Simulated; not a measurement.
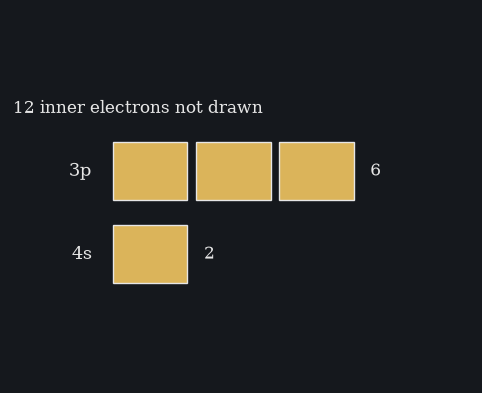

**Figure 1.** The outer shells as the input fills them: a box for each of the 2l + 1 orbitals, shaded by the share of the shell that is filled, with the electron count at the right.

Run report: Ca, atomic calculation

The neutral calcium atom in the configuration [Ar] 4s2. Computed at this level: non-relativistic Kohn-Sham, PBE, spin-polarised, spherical densities, point nucleus (the in-house radial solver).

## Input
```
Z 20
configuration [Ar] 4s2
relativity non-relativistic
functional pbe,pbe
spin polarised
nucleus point
```

Energies in input and log are in hartree, lengths in bohr.

Hardware: 1 thread of Arm Neoverse V2, 23 GiB of memory available, shared host.

The run was one of a batch that the task file lists, launched with:
```bash
python <driver script> task.json out
```

## Output
```
1s      1   1.0000        -144.34947386
2s      1   1.0000         -15.09175614
2p      1   3.0000         -12.29102257
3s      1   1.0000          -1.71568659
3p      1   3.0000          -1.03114918
4s      1   1.0000          -0.13793097
1s      2   1.0000        -144.34947386
2s      2   1.0000         -15.09175614
2p      2   3.0000         -12.29102257
3s      2   1.0000          -1.71568659
3p      2   3.0000          -1.03114918
4s      2   1.0000          -0.13793097
Etot -677.3488191018575
Ekin 676.6717429589012
Encl -1603.5864186653612
Eh 285.35826875121546
Exc -35.79241214661309
err 6.285955583819631e-10
it 14
```

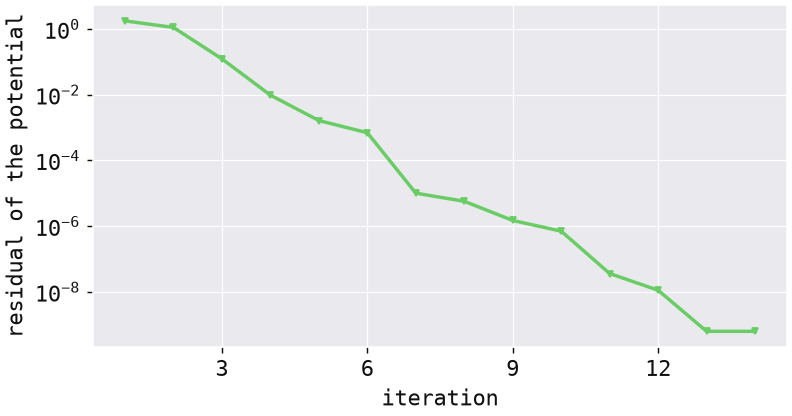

**Figure 2.** Convergence: residual of the potential against the iteration. The residual falls almost steadily, with no more than small rises or pauses. It goes from 1.8 to 6.3×10⁻¹⁰ in 14 steps.

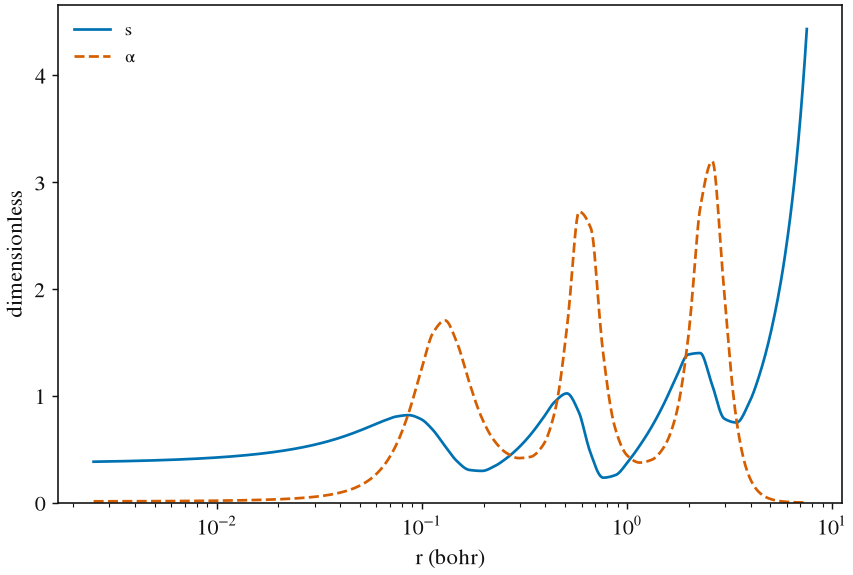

**Figure 3.** The reduced density gradient s and the kinetic indicator α = (τ − τW)/τunif, the ingredients of GGAs and meta-GGAs. s starts near 0.38 at the inner end, has maxima between the shells at r = 0.086 bohr (0.82), 0.51 bohr (1.02) and 2.3 bohr (1.40), and grows in the tail, to 4.4 at 7.5 bohr. α peaks at r = 0.13 bohr (1.7), 0.59 bohr (2.7) and 2.6 bohr (3.2), where shells overlap, and is small where one s orbital dominates.

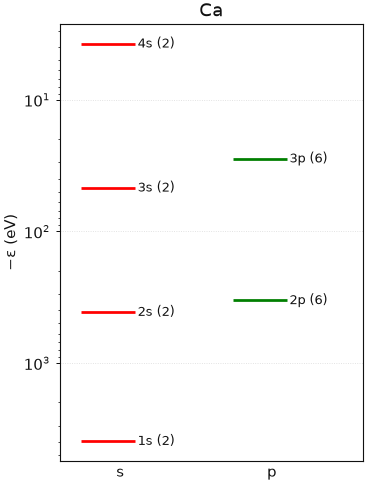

**Figure 4.** All occupied levels, on a logarithmic scale of binding energy, are drawn by angular momentum (occupations in brackets). The highest occupied level is 4s at −3.75 eV. The highest 5 occupied levels, from the top down, are 4s (−3.75 eV), 3p (−28.1 eV), 3s (−46.7 eV), 2p (−334.5 eV), 2s (−410.7 eV).

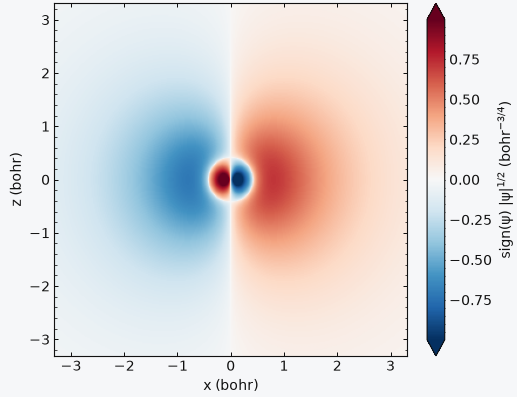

**Figure 5.** One occupied orbital is shown. In the xz plane through the nucleus, the colour gives the signed square root of ψ. The radial function comes from the spherical calculation and is multiplied by a real spherical harmonic; the overall sign is chosen so that the largest lobe of P(r) is positive. It is 3p(x). It has the nodal plane yz and 1 radial node, at r = 0.421 bohr. The outermost maximum of P² lies at 1.05 bohr, ⟨r⟩ = 1.27 bohr, 90 % of the charge lies within 1.97 bohr, and the eigenvalue is −28.1 eV, with 6 electrons in the shell.

## Key numbers

- outcome: converged
- total energy: −677.348819 hartree
- kinetic energy: 676.671743 hartree
- electron–nucleus energy: −1603.5864 hartree
- Hartree energy: 285.358269 hartree
- exchange–correlation energy: −35.792412 hartree
- radius at density 0.001 e/bohr³: 5.09 bohr
- SCF iterations: 14

Run time: the run behind this took 0.15 s (wall time) on one thread of Arm Neoverse V2. The machine was shared with other jobs.
